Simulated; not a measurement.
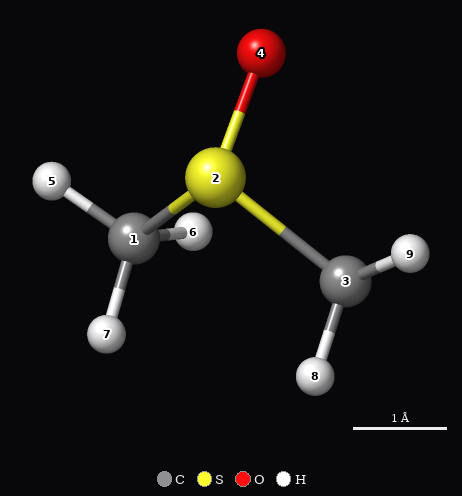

Figure 1. The starting structure (ball-and-stick view, seen at a tilt; atoms are numbered from 1 in the order of the input). Bond lengths as drawn: C–H 1.09 Å, C–S 1.80 Å and O–S 1.48 Å.

# Geometry relaxation, with input and output: C$_{2}$H$_{5}$OS

- system: C$_{2}$H$_{5}$OS, multiplicity 2
- method: PBE0/def2-SVP, UKS

Figures and captions count atoms from 1; the log counts them from 0 in places.

The input:
```yaml
basis:
  gaussian: {orbitals: def2-SVP}
crystal:
  periodic: [false, false, false]
  atoms:
    - {symbol: C, position_ang: [-0.538550, 1.024850, -0.710330]}
    - {symbol: S, position_ang: [0.372860, -0.522470, -0.813650]}
    - {symbol: C, position_ang: [0.684560, -0.688070, 0.950140]}
    - {symbol: O, position_ang: [-0.608280, -1.572080, -1.173760]}
    - {symbol: H, position_ang: [-0.871540, 1.260960, -1.720890]}
    - {symbol: H, position_ang: [-1.402420, 0.887630, -0.057570]}
    - {symbol: H, position_ang: [0.113550, 1.818420, -0.341200]}
    - {symbol: H, position_ang: [1.320930, 0.128790, 1.295130]}
    - {symbol: H, position_ang: [1.197260, -1.639630, 1.089980]}
hamiltonian: {xc: {name: PBE0}}
relax: {}
magnetization: {spin_polarized: true, initial_magnetization: 1}
```

Run as:
```bash
dft run job.yaml --threads 1 --pin off --max-ram 3480MiB --events-out events.jsonl --progress --plain --runs-dir runs
```

Log:
```
The last accepted step is kept in runs//last_step.txt (removed where the run ends without a failure and the disk answers)
Functional definition: PBE0
  name "PBE0"
  parameter a = 0.25
  parameter kappa = 0.804
  parameter beta = 0.06672455060314922
  exchange = (1 - a)*pbe_x(kappa = kappa, mu = beta*pi^2/3) + a*exact_x
  correlation = pbe_c(beta = beta)
918 factors; integrals over basis functions are off by at most 3.5e-4 eV
mean field evaluation 1: about -15009.6511 eV, gradient 4.6e1 eV
mean field evaluation 2: about -14997.0125 eV, gradient 7.3e1 eV
mean field evaluation 4: about -15018.9156 eV, gradient 6.4e0 eV
mean field evaluation 8: about -15019.1651 eV, gradient 4.7e-1 eV
mean field evaluation 16: about -15019.1687 eV, gradient 6.2e-4 eV
mean field -15019.16869013 eV, -551.9442690040 hartree, gradient 1.7e-5 eV, S^2 0.756602; 0 other end points of the search recorded, 0 dependent functions left out
the calculation of the forces begins
reference -15019.16871131 eV, -551.9442697824 hartree; 21, 20 occupied and 64, 65 virtual orbitals, 918 factors
relax step   1: F+E_penalty+E_count = -15019.16869013 eV  Δ(F+E_penalty+E_count) = +0.000e0 eV  max|allowed force component| = 1.672e0 eV/Å  Δτ_max = 0.0000 Å  (33 SCF iters, accepted)
these checks for a lower state are left out or cut short: starts, cluster_reference, orbital_swaps, neighbouring_geometries, increment
918 factors; integrals over basis functions are off by at most 4.6e-4 eV
mean field -15019.35133416 eV, -551.9509810484 hartree, gradient 1.3e-5 eV, S^2 0.757080; 0 other end points of the search recorded, 0 dependent functions left out
the calculation of the forces begins
reference -15019.35135624 eV, -551.9509818597 hartree; 21, 20 occupied and 64, 65 virtual orbitals, 918 factors
relax step   2: F+E_penalty+E_count = -15019.35133416 eV  Δ(F+E_penalty+E_count) = -1.826e-1 eV  max|allowed force component| = 9.060e-1 eV/Å  Δτ_max = 0.1599 Å  (36 SCF iters, accepted)
these checks for a lower state are left out or cut short: starts, cluster_reference, orbital_swaps, neighbouring_geometries, increment
918 factors; integrals over basis functions are off by at most 4.6e-4 eV
mean field evaluation 32: about -15019.4053 eV, gradient 3.7e-4 eV
mean field -15019.40533322 eV, -551.9529654772 hartree, gradient 1.1e-5 eV, S^2 0.756890; 0 other end points of the search recorded, 0 dependent functions left out
the calculation of the forces begins
reference -15019.40535517 eV, -551.9529662837 hartree; 21, 20 occupied and 64, 65 virtual orbitals, 918 factors
relax step   3: F+E_penalty+E_count = -15019.40533322 eV  Δ(F+E_penalty+E_count) = -5.400e-2 eV  max|allowed force component| = 7.079e-1 eV/Å  Δτ_max = 0.1018 Å  (35 SCF iters, accepted)
these checks for a lower state are left out or cut short: starts, cluster_reference, orbital_swaps, neighbouring_geometries, increment
918 factors; integrals over basis functions are off by at most 4.3e-4 eV
mean field -15019.41993400 eV, -551.9535020461 hartree, gradient 1.5e-5 eV, S^2 0.757111; 0 other end points of the search recorded, 0 dependent functions left out
the calculation of the forces begins
reference -15019.41995563 eV, -551.9535028409 hartree; 21, 20 occupied and 64, 65 virtual orbitals, 918 factors
relax step   4: F+E_penalty+E_count = -15019.41993400 eV  Δ(F+E_penalty+E_count) = -1.460e-2 eV  max|allowed force component| = 5.616e-1 eV/Å  Δτ_max = 0.1616 Å  (35 SCF iters, accepted)
these checks for a lower state are left out or cut short: starts, cluster_reference, orbital_swaps, neighbouring_geometries, increment
918 factors; integrals over basis functions are off by at most 4.4e-4 eV
mean field -15019.43427659 eV, -551.9540291264 hartree, gradient 7.0e-6 eV, S^2 0.757105; 0 other end points of the search recorded, 0 dependent functions left out
the calculation of the forces begins
reference -15019.43429834 eV, -551.9540299257 hartree; 21, 20 occupied and 64, 65 virtual orbitals, 918 factors
relax step   5: F+E_penalty+E_count = -15019.43427659 eV  Δ(F+E_penalty+E_count) = -1.434e-2 eV  max|allowed force component| = 1.145e-1 eV/Å  Δτ_max = 0.0707 Å  (34 SCF iters, accepted)
these checks for a lower state are left out or cut short: starts, cluster_reference, orbital_swaps, neighbouring_geometries, increment
918 factors; integrals over basis functions are off by at most 4.4e-4 eV
mean field -15019.43543578 eV, -551.9540717258 hartree, gradient 2.2e-5 eV, S^2 0.757065; 0 other end points of the search recorded, 0 dependent functions left out
the calculation of the forces begins
reference -15019.43545749 eV, -551.9540725238 hartree; 21, 20 occupied and 64, 65 virtual orbitals, 918 factors
relax step   6: F+E_penalty+E_count = -15019.43543578 eV  Δ(F+E_penalty+E_count) = -1.159e-3 eV  max|allowed force component| = 3.819e-2 eV/Å  Δτ_max = 0.0135 Å  (29 SCF iters, accepted)
these checks for a lower state are left out or cut short: starts, cluster_reference, orbital_swaps, neighbouring_geometries, increment
918 factors; integrals over basis functions are off by at most 4.5e-4 eV
mean field -15019.43597196 eV, -551.9540914300 hartree, gradient 2.1e-5 eV, S^2 0.757025; 0 other end points of the search recorded, 0 dependent functions left out
the calculation of the forces begins
reference -15019.43599365 eV, -551.9540922274 hartree; 21, 20 occupied and 64, 65 virtual orbitals, 918 factors
relax step   7: F+E_penalty+E_count = -15019.43597196 eV  Δ(F+E_penalty+E_count) = -5.362e-4 eV  max|allowed force component| = 1.611e-2 eV/Å  Δτ_max = 0.0167 Å  (37 SCF iters, accepted)
these checks for a lower state are left out or cut short: starts, cluster_reference, orbital_swaps, neighbouring_geometries, increment
918 factors; integrals over basis functions are off by at most 4.5e-4 eV
mean field evaluation 64: about -15019.4056 eV, gradient 3.2e-3 eV
mean field -15019.43604240 eV, -551.9540940189 hartree, gradient 2.0e-5 eV, S^2 0.756975; 0 other end points of the search recorded, 0 dependent functions left out
the calculation of the forces begins
reference -15019.43606410 eV, -551.9540948161 hartree; 21, 20 occupied and 64, 65 virtual orbitals, 918 factors
relax step   8: F+E_penalty+E_count = -15019.43604240 eV  Δ(F+E_penalty+E_count) = -7.045e-5 eV  max|allowed force component| = 2.635e-2 eV/Å  Δτ_max = 0.0218 Å  (37 SCF iters, accepted)
these checks for a lower state are left out or cut short: starts, cluster_reference, orbital_swaps, neighbouring_geometries, increment
918 factors; integrals over basis functions are off by at most 4.5e-4 eV
mean field -15019.43610005 eV, -551.9540961373 hartree, gradient 2.1e-5 eV, S^2 0.756991; 0 other end points of the search recorded, 0 dependent functions left out
the calculation of the forces begins
reference -15019.43612175 eV, -551.9540969348 hartree; 21, 20 occupied and 64, 65 virtual orbitals, 918 factors
relax step   9: F+E_penalty+E_count = -15019.43610005 eV  Δ(F+E_penalty+E_count) = -5.765e-5 eV  max|allowed force component| = 6.414e-3 eV/Å  Δτ_max = 0.0044 Å  (27 SCF iters, accepted)
918 factors; integrals over basis functions are off by at most 4.5e-4 eV
mean field evaluation 96: about -15019.4361 eV, gradient 1.2e-4 eV
```

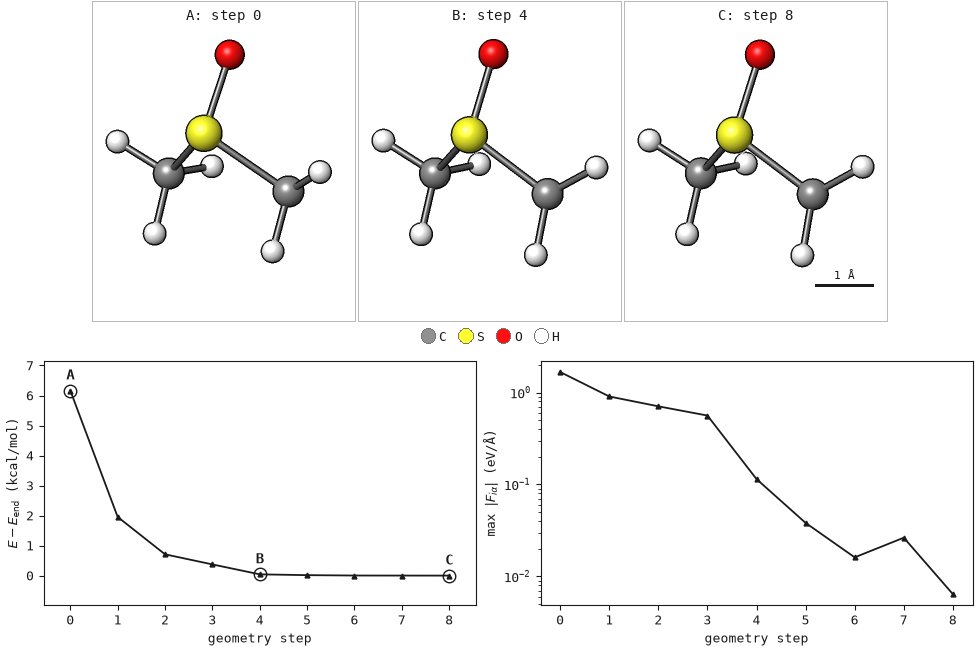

Figure 2. Frames of the relaxation (ball-and-stick view, seen at a tilt) above the curves, on which the letters mark them (the first geometry is step 0 here and step 1 in the log).

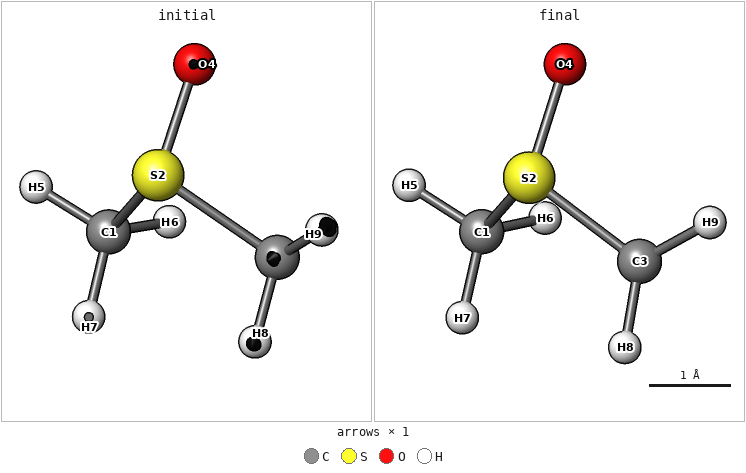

Figure 3. Before (left) and after (right) the relaxation, at one scale (ball-and-stick view, seen at a tilt). The black arrows give the displacements, at true length. The largest move after the best rigid fit is that of H9, 0.34 Å. By element the largest moves are H 0.34 Å, C 0.21 Å, O 0.09 Å, S 0.04 Å. Distances before and after: S2–C3 1.799 → 1.736 Å, C1–S2 1.799 → 1.823 Å, S2–O4 1.481 → 1.495 Å, C1–H5 1.090 → 1.098 Å. Among the angles that change: H8–C3–H9 109.8° → 120.5°, S2–C3–H9 106.7° → 115.2°, S2–C3–H8 110.0° → 118.2°. Over 8 geometry steps the energy falls by 6.17 kcal/mol. The largest force component goes from 1.7 to 0.0064 eV/Å. (Atoms are counted from 1 in the order of the input.)

```
mean field -15019.43610005 eV, -551.9540961373 hartree, gradient 2.1e-5 eV, S^2 0.756991; 1 other end points of the search recorded, 0 dependent functions left out
the calculation of the forces begins
reference -15019.43612175 eV, -551.9540969348 hartree; 21, 20 occupied and 64, 65 virtual orbitals, 918 factors
Total energy: -15019.43612175 eV, -551.9540969348 hartree
Atom 0 at    -0.576609     1.040859    -0.703913 Å, force    -0.000507    -0.000807     0.000749 eV/Å
Atom 1 at     0.403342    -0.492647    -0.818645 Å, force     0.006414     0.000382     0.001979 eV/Å
Atom 2 at     0.866898    -0.653816     0.846766 Å, force    -0.000532     0.001409     0.000528 eV/Å
Atom 3 at    -0.529111    -1.592339    -1.213597 Å, force    -0.002796    -0.000339     0.000166 eV/Å
Atom 4 at    -0.907804     1.261499    -1.727525 Å, force     0.000068    -0.000631     0.001042 eV/Å
Atom 5 at    -1.439447     0.840580    -0.055010 Å, force     0.000429     0.000469    -0.000304 eV/Å
Atom 6 at     0.042988     1.860893    -0.315034 Å, force    -0.000955    -0.000056    -0.000342 eV/Å
Atom 7 at     1.519119     0.112125     1.277878 Å, force    -0.002586    -0.004484    -0.002143 eV/Å
Atom 8 at     0.888993    -1.678755     1.226930 Å, force     0.000465     0.004057    -0.001675 eV/Å
Dipole moment:     0.293771     0.649822     0.316512 e Å
```

Trajectory as extended XYZ (Å, eV, eV/Å), 9 frames, from step=1 to step=9:
```
9
Properties=species:S:1:pos:R:3:forces:R:3 step=1 energy=-15019.16869
C    -0.5385    1.0249   -0.7103   -0.0155   0.2717  -0.1471
S     0.3729   -0.5225   -0.8136   -0.2489   0.0107   1.6720
C     0.6846   -0.6881    0.9501    1.1858   0.2984  -1.5239
O    -0.6083   -1.5721   -1.1738   -0.3516  -0.6177  -0.8057
H    -0.8715    1.2610   -1.7209   -0.0954   0.0624  -0.2912
H    -1.4024    0.8876   -0.0576   -0.1568  -0.1119   0.1311
H     0.1135    1.8184   -0.3412    0.1565   0.2210   0.0900
H     1.3209    0.1288    1.2951   -0.1117   0.4204   0.4527
H     1.1973   -1.6396    1.0900   -0.3625  -0.5550   0.4221
9
Properties=species:S:1:pos:R:3:forces:R:3 step=2 energy=-15019.35133
C    -0.5813    1.0560   -0.7362   -0.0937   0.0855   0.2761
S     0.3496   -0.4929   -0.7902    0.5755  -0.2199   0.7699
C     0.8155   -0.6874    0.9292    0.3852  -0.5687  -0.5721
O    -0.5885   -1.5742   -1.2029   -0.1679  -0.1275  -0.0859
H    -0.8966    1.2733   -1.7640    0.0424  -0.0885  -0.0715
H    -1.4600    0.9024   -0.0987   -0.0674   0.0223   0.0417
H     0.0522    1.8692   -0.3582    0.0345   0.0192   0.0341
H     1.4606    0.0974    1.3596   -0.2216  -0.0283  -0.1210
H     1.1169   -1.7452    1.1792   -0.4871   0.9060  -0.2713
9
Properties=species:S:1:pos:R:3:forces:R:3 step=3 energy=-15019.40533
C    -0.5715    1.0406   -0.7135   -0.0838   0.1203   0.0051
S     0.3737   -0.5018   -0.8175    0.2800  -0.0173   0.5870
C     0.8274   -0.6579    0.8874    0.2290  -0.6517  -0.2801
O    -0.5718   -1.5837   -1.2205   -0.0500  -0.0785  -0.0027
H    -0.8968    1.2618   -1.7389    0.0002  -0.0007  -0.0056
H    -1.4433    0.8730   -0.0672    0.0089  -0.0158   0.0063
H     0.0635    1.8532   -0.3331    0.0021  -0.0115   0.0032
H     1.4652    0.1270    1.3223   -0.1498  -0.0528  -0.1140
H     1.0220   -1.7138    1.1988   -0.2366   0.7079  -0.1993
9
Properties=species:S:1:pos:R:3:forces:R:3 step=4 energy=-15019.41993
C    -0.5810    1.0355   -0.6981   -0.0538   0.0624   0.0485
S     0.3887   -0.4898   -0.7958    0.2261  -0.2347  -0.3091
C     0.8668   -0.6618    0.8591   -0.1102   0.5616  -0.2301
O    -0.5220   -1.5845   -1.2561    0.0155   0.0684   0.1975
H    -0.9030    1.2643   -1.7222    0.0078  -0.0365  -0.0250
H    -1.4473    0.8350   -0.0563   -0.0496   0.0762   0.0388
H     0.0510    1.8446   -0.3093   -0.0437   0.0519   0.0570
H     1.5355    0.1210    1.2380   -0.0466  -0.1416   0.0658
H     0.8797   -1.6660    1.2585    0.0547  -0.4076   0.1566
9
Properties=species:S:1:pos:R:3:forces:R:3 step=5 energy=-15019.43428
C    -0.5751    1.0405   -0.7025    0.0126   0.0160  -0.0053
S     0.3935   -0.5003   -0.8068   -0.0456   0.0000  -0.0532
C     0.8517   -0.6607    0.8587    0.0309  -0.0717  -0.0008
O    -0.5397   -1.5911   -1.2254    0.0287   0.0103   0.0474
H    -0.8990    1.2613   -1.7285    0.0062  -0.0143   0.0013
H    -1.4444    0.8576   -0.0570    0.0104  -0.0168   0.0047
H     0.0528    1.8559   -0.3172   -0.0051   0.0030   0.0088
H     1.4922    0.1262    1.2720   -0.0188  -0.0410   0.0297
H     0.9364   -1.6911    1.2246   -0.0193   0.1145  -0.0326
9
Properties=species:S:1:pos:R:3:forces:R:3 step=6 energy=-15019.43544
C    -0.5736    1.0404   -0.7024   -0.0048   0.0083  -0.0036
S     0.3959   -0.4988   -0.8124    0.0014   0.0086  -0.0300
C     0.8563   -0.6587    0.8526    0.0112  -0.0306   0.0013
O    -0.5386   -1.5911   -1.2226    0.0070  -0.0017   0.0298
H    -0.9020    1.2593   -1.7273   -0.0013   0.0003   0.0035
H    -1.4387    0.8510   -0.0532    0.0029  -0.0045  -0.0031
H     0.0519    1.8578   -0.3172   -0.0014  -0.0035   0.0003
H     1.4932    0.1245    1.2761   -0.0037  -0.0151   0.0162
H     0.9239   -1.6859    1.2243   -0.0111   0.0382  -0.0143
9
Properties=species:S:1:pos:R:3:forces:R:3 step=7 energy=-15019.43597
C    -0.5739    1.0407   -0.7036   -0.0024  -0.0012   0.0056
S     0.4004   -0.4961   -0.8176    0.0050   0.0161  -0.0120
C     0.8630   -0.6569    0.8470    0.0023   0.0085   0.0118
O    -0.5354   -1.5913   -1.2163   -0.0042  -0.0148   0.0028
H    -0.9068    1.2599   -1.7269    0.0011   0.0010  -0.0013
H    -1.4360    0.8450   -0.0523    0.0000  -0.0002  -0.0019
H     0.0491    1.8596   -0.3179    0.0004   0.0009  -0.0013
H     1.5001    0.1194    1.2816    0.0040   0.0017  -0.0012
H     0.9077   -1.6819    1.2237   -0.0062  -0.0121  -0.0026
9
Properties=species:S:1:pos:R:3:forces:R:3 step=8 energy=-15019.43604
C    -0.5764    1.0402   -0.7033   -0.0045   0.0094  -0.0075
S     0.4026   -0.4932   -0.8186    0.0112  -0.0123   0.0155
C     0.8641   -0.6532    0.8480    0.0010   0.0068  -0.0264
O    -0.5283   -1.5937   -1.2146   -0.0059   0.0062  -0.0012
H    -0.9062    1.2630   -1.7268   -0.0030  -0.0021  -0.0005
H    -1.4400    0.8406   -0.0553   -0.0027  -0.0013   0.0011
H     0.0434    1.8595   -0.3132    0.0000  -0.0026   0.0011
H     1.5193    0.1129    1.2735    0.0043   0.0026   0.0141
H     0.8898   -1.6777    1.2281   -0.0005  -0.0068   0.0037
9
Properties=species:S:1:pos:R:3:forces:R:3 step=9 energy=-15019.43610
C    -0.5766    1.0409   -0.7039   -0.0005  -0.0008   0.0007
S     0.4033   -0.4926   -0.8186    0.0064   0.0004   0.0020
C     0.8669   -0.6538    0.8468   -0.0005   0.0014   0.0005
O    -0.5291   -1.5923   -1.2136   -0.0028  -0.0003   0.0002
H    -0.9078    1.2615   -1.7275    0.0001  -0.0006   0.0010
H    -1.4394    0.8406   -0.0550    0.0004   0.0005  -0.0003
H     0.0430    1.8609   -0.3150   -0.0010  -0.0001  -0.0003
H     1.5191    0.1121    1.2779   -0.0026  -0.0045  -0.0021
H     0.8890   -1.6788    1.2269    0.0005   0.0041  -0.0017
```

Results in brief:

- outcome: converged
- total energy: −551.954097 hartree
- basis functions: 85
- largest force: 0.007 eV/Å
- ⟨S²⟩: 0.757
- SCF solution under orbital rotations: stable
- dipole moment: 3.75 D
- hardware: 1 thread of Arm Neoverse V2, 24 GiB of memory available, shared host
- wall time: 56 s
- peak memory: 0.21 GiB
